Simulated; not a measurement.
**C2H7B (SMILES BCC): CCSD(T)/cc-pVDZ**

Aim: the vertical singlet–triplet gap of C2H7B at CCSD(T)/cc-pVDZ, from 2 runs. 

The results are computed with an electronic-structure code.

47 further runs of the same task are left out: 47 set aside as unsound or not needed. Runs told in other sessions of the task aren't counted.

**1. Starting point**

C2H7B has 10 atoms, charge 0, and is taken as a singlet. SMILES: `BCC`. The shape is that of a PBE0-D4/def2-TZVP optimisation.

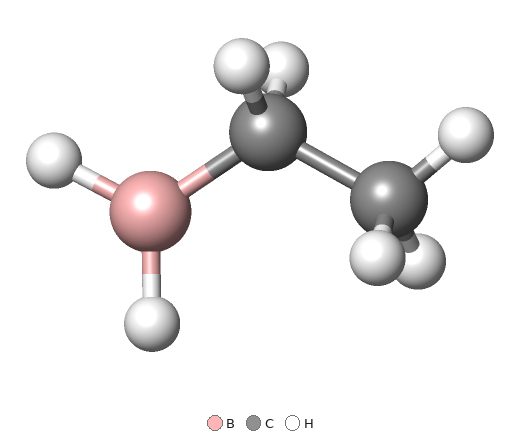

The structure, seen from a chosen angle (boron pink, carbon grey, hydrogen white).

**2. A single-point energy at CCSD(T)/cc-pVDZ**

Input file run.yaml:

```yaml
crystal:
  periodic: [false, false, false]
  atoms:
    - {symbol: B, position_ang: [-0.923200, 0.854800, -0.729500]}
    - {symbol: C, position_ang: [0.421700, 0.293700, -0.199000]}
    - {symbol: C, position_ang: [0.384700, -0.913600, 0.727600]}
    - {symbol: H, position_ang: [-1.979600, 0.366600, -0.436300]}
    - {symbol: H, position_ang: [-0.919600, 1.807100, -1.458300]}
    - {symbol: H, position_ang: [0.950700, 1.138100, 0.271400]}
    - {symbol: H, position_ang: [1.046800, 0.094100, -1.084500]}
    - {symbol: H, position_ang: [1.384300, -1.226700, 1.039300]}
    - {symbol: H, position_ang: [-0.190300, -0.697600, 1.631400]}
    - {symbol: H, position_ang: [-0.092300, -1.767800, 0.240900]}
basis:
  gaussian:
    orbitals: cc-pVDZ
correlation:
  method: ccsd_t
  frozen_orbitals: {B: 1, C: 1, H: 0}
accuracy: high
scf:
  omitted_lower_state_checks: [cluster_reference, increment]
```

Command:

```bash
dft run run.yaml --threads 1 --pin off --max-ram 2610MiB --events-out events.jsonl --progress --plain --runs-dir runs
```

The log of the run:

```text
Warning: RAYON_NUM_THREADS=1 ignored (pool sized by the plan → 1); use --threads N
Functional definition: HF
  name "HF"
  exchange = exact_x
  correlation = 0
these checks for a lower state are left out or cut short: cluster_reference, increment
1881 factors; integrals over basis functions are off by at most 3.1e-9 eV
mean field evaluation 1: about -2841.1078 eV, gradient 2.5e1 eV
mean field evaluation 2: about -2841.1083 eV, gradient 2.5e1 eV
mean field evaluation 4: about -2843.0410 eV, gradient 2.7e0 eV
mean field evaluation 8: about -2843.0684 eV, gradient 3.9e-3 eV
mean field -2843.06843767 eV, -104.4808379834 hartree, gradient 9.2e-9 eV, S^2 0.000000; 0 other end points of the search recorded, 0 dependent functions left out
3 core orbitals not correlated: weight in the atoms' cores, before any rotation towards them, 1.000 or more for the frozen orbitals, at most 0.000 for the correlated occupied ones
reference -2843.06843767 eV, -104.4808379834 hartree; 9, 9 occupied and 65, 65 virtual orbitals, 1881 factors
second order -10.25226616 eV of doubles, -0.00000000 eV of singles
cycle   1  -11.22861372 eV  change   -9.8e-1 eV  update   6.7e-2
cycle   2  -11.57597413 eV  change   -3.5e-1 eV  update   2.0e-2
cycle   3  -11.60359602 eV  change   -2.8e-2 eV  update   5.6e-3
cycle   4  -11.60344119 eV  change    1.5e-4 eV  update   1.7e-3
cycle   5  -11.60346240 eV  change   -2.1e-5 eV  update   5.9e-4
cycle   6  -11.60335017 eV  change    1.1e-4 eV  update   2.0e-4
cycle   7  -11.60331904 eV  change    3.1e-5 eV  update   6.0e-5
cycle   8  -11.60331197 eV  change    7.1e-6 eV  update   2.1e-5
cycle   9  -11.60330427 eV  change    7.7e-6 eV  update   5.6e-6
cycle  10  -11.60330202 eV  change    2.2e-6 eV  update   1.4e-6
cycle  11  -11.60330264 eV  change   -6.2e-7 eV  update   3.9e-7
cycle  12  -11.60330284 eV  change   -2.0e-7 eV  update   1.4e-7
cycle  13  -11.60330295 eV  change   -1.1e-7 eV  update   4.9e-8
cycle  14  -11.60330297 eV  change   -1.9e-8 eV  update   2.5e-8
cycle  15  -11.60330297 eV  change   -4.5e-9 eV  update   1.8e-8
cycle  16  -11.60330299 eV  change   -1.8e-8 eV  update   1.1e-7
cycle  17  -11.60330301 eV  change   -2.5e-8 eV  update   2.4e-8
cycle  18  -11.60330302 eV  change   -5.5e-9 eV  update   5.7e-9
cycle  19  -11.60330302 eV  change  -4.5e-10 eV  update   1.8e-9
perturbative correction -0.30094263 eV, -0.0110594377 hartree
Total energy: -2854.97268332 eV, -104.9183109422 hartree
Checks for a lower state left out: cluster_reference, increment
```

It took 9.6 s on 1 thread of Arm Neoverse V1, shared host; peak memory 0.41 GiB.

**3. The triplet**

Input file in.yaml:

```yaml
crystal:
  periodic: [false, false, false]
  atoms:
    - {symbol: B, position_ang: [-0.923200, 0.854800, -0.729500]}
    - {symbol: C, position_ang: [0.421700, 0.293700, -0.199000]}
    - {symbol: C, position_ang: [0.384700, -0.913600, 0.727600]}
    - {symbol: H, position_ang: [-1.979600, 0.366600, -0.436300]}
    - {symbol: H, position_ang: [-0.919600, 1.807100, -1.458300]}
    - {symbol: H, position_ang: [0.950700, 1.138100, 0.271400]}
    - {symbol: H, position_ang: [1.046800, 0.094100, -1.084500]}
    - {symbol: H, position_ang: [1.384300, -1.226700, 1.039300]}
    - {symbol: H, position_ang: [-0.190300, -0.697600, 1.631400]}
    - {symbol: H, position_ang: [-0.092300, -1.767800, 0.240900]}
basis:
  gaussian: {orbitals: cc-pVDZ}
magnetization: {spin_polarized: true, initial_magnetization: 2}
correlation: {method: ccsd_t, frozen_orbitals: {B: 1, C: 1, H: 0}}
accuracy: high
scf: {omitted_lower_state_checks: [cluster_reference, increment]}
```

Command:

```bash
dft run in.yaml --threads 1 --pin off --max-ram 2610MiB --events-out events.jsonl --progress --plain --runs-dir runs
```

The log of the run:

```text
Warning: RAYON_NUM_THREADS=1 ignored (pool sized by the plan → 1); use --threads N
Functional definition: HF
  name "HF"
  exchange = exact_x
  correlation = 0
these checks for a lower state are left out or cut short: cluster_reference, increment
1881 factors; integrals over basis functions are off by at most 3.1e-9 eV
mean field evaluation 1: about -2835.0526 eV, gradient 1.6e1 eV
mean field evaluation 2: about -2835.1663 eV, gradient 1.6e1 eV
mean field evaluation 4: about -2837.3706 eV, gradient 2.5e0 eV
mean field evaluation 8: about -2837.5045 eV, gradient 3.6e-1 eV
mean field evaluation 16: about -2837.5815 eV, gradient 2.1e0 eV
mean field evaluation 32: about -2836.6542 eV, gradient 8.0e0 eV
mean field -2837.63270411 eV, -104.2810784594 hartree, gradient 3.0e-8 eV, S^2 2.012473; 4 other end points of the search recorded, 0 dependent functions left out
3 core orbitals not correlated: weight in the atoms' cores, before any rotation towards them, 1.000 or more for the frozen orbitals, at most 0.000 for the correlated occupied ones
reference -2837.63270411 eV, -104.2810784594 hartree; 10, 8 occupied and 64, 66 virtual orbitals, 1881 factors
second order -9.97808922 eV of doubles, -0.00000000 eV of singles
cycle   1  -11.00039825 eV  change    -1.0e0 eV  update   8.2e-2
cycle   2  -11.39901519 eV  change   -4.0e-1 eV  update   3.1e-2
cycle   3  -11.46077998 eV  change   -6.2e-2 eV  update   1.8e-2
cycle   4  -11.46431408 eV  change   -3.5e-3 eV  update   1.1e-2
cycle   5  -11.46577240 eV  change   -1.5e-3 eV  update   5.9e-3
cycle   6  -11.46650863 eV  change   -7.4e-4 eV  update   4.4e-3
cycle   7  -11.46720163 eV  change   -6.9e-4 eV  update   4.1e-3
cycle   8  -11.46811898 eV  change   -9.2e-4 eV  update   3.9e-3
cycle   9  -11.46962439 eV  change   -1.5e-3 eV  update   3.8e-3
cycle  10  -11.46960680 eV  change    1.8e-5 eV  update   3.5e-3
cycle  11  -11.47235712 eV  change   -2.8e-3 eV  update   3.4e-3
cycle  12  -11.49271618 eV  change   -2.0e-2 eV  update   3.0e-3
cycle  13  -11.49371906 eV  change   -1.0e-3 eV  update   3.5e-3
cycle  14  -11.49557426 eV  change   -1.9e-3 eV  update   3.5e-3
cycle  15  -11.49186103 eV  change    3.7e-3 eV  update   3.4e-3
cycle  16  -11.49220573 eV  change   -3.4e-4 eV  update   3.1e-3
cycle  17  -11.48431541 eV  change    7.9e-3 eV  update   2.5e-3
cycle  18  -11.48650680 eV  change   -2.2e-3 eV  update   7.9e-4
cycle  19  -11.48709901 eV  change   -5.9e-4 eV  update   2.3e-4
cycle  20  -11.48691589 eV  change    1.8e-4 eV  update   1.3e-4
cycle  21  -11.48700989 eV  change   -9.4e-5 eV  update   8.8e-5
cycle  22  -11.48700525 eV  change    4.6e-6 eV  update   1.8e-5
cycle  23  -11.48701754 eV  change   -1.2e-5 eV  update   8.9e-6
cycle  24  -11.48702166 eV  change   -4.1e-6 eV  update   3.7e-6
cycle  25  -11.48702348 eV  change   -1.8e-6 eV  update   1.3e-6
cycle  26  -11.48702367 eV  change   -1.9e-7 eV  update   6.0e-7
cycle  27  -11.48702451 eV  change   -8.3e-7 eV  update   3.6e-7
cycle  28  -11.48702482 eV  change   -3.1e-7 eV  update   1.8e-7
cycle  29  -11.48702489 eV  change   -6.9e-8 eV  update   1.1e-7
cycle  30  -11.48702490 eV  change   -1.0e-8 eV  update   7.2e-8
cycle  31  -11.48702486 eV  change    3.6e-8 eV  update   4.2e-8
cycle  32  -11.48702484 eV  change    2.4e-8 eV  update   2.0e-8
cycle  33  -11.48702482 eV  change    1.6e-8 eV  update   9.6e-9
cycle  34  -11.48702481 eV  change    9.9e-9 eV  update   5.1e-9
cycle  35  -11.48702481 eV  change  -2.9e-10 eV  update   2.2e-9
perturbative correction -0.32845137 eV, -0.0120703653 hartree
Total energy: -2849.44818029 eV, -104.7152892002 hartree
Checks for a lower state left out: cluster_reference, increment
```

Wall time 53 s (1 thread of Arm Neoverse V1, shared host); peak memory 0.76 GiB.

**4. What came out**

Level: CCSD(T)/cc-pVDZ, 3 core orbitals frozen.

| quantity | value |
| --- | --- |
| singlet: total energy | -104.91831 Eh |
| singlet: correlation energy (3 core orbitals frozen) | -437.5 mEh |
| singlet: (T) correction | -11.06 mEh |
| singlet: T1 diagnostic | 0.008 |
| triplet: total energy | -104.71529 Eh |
| triplet: correlation energy (3 core orbitals frozen) | -434.2 mEh |
| triplet: (T) correction | -12.07 mEh |
| triplet: ⟨S²⟩ of the reference determinant | 2.012 |
| triplet: T1 diagnostic | 0.071 |
| vertical energy of the triplet above the singlet | 5.525 eV |

**Reading.** At this shape the triplet lies 5.52 eV (533 kJ/mol) above the singlet. The triples (singlet) make up 2.5 % of the correlation energy. The T1 diagnostic (triplet) of 0.071 is above the customary mark for such species, so a single reference may not serve. The triples (triplet) make up 2.8 % of the correlation energy.
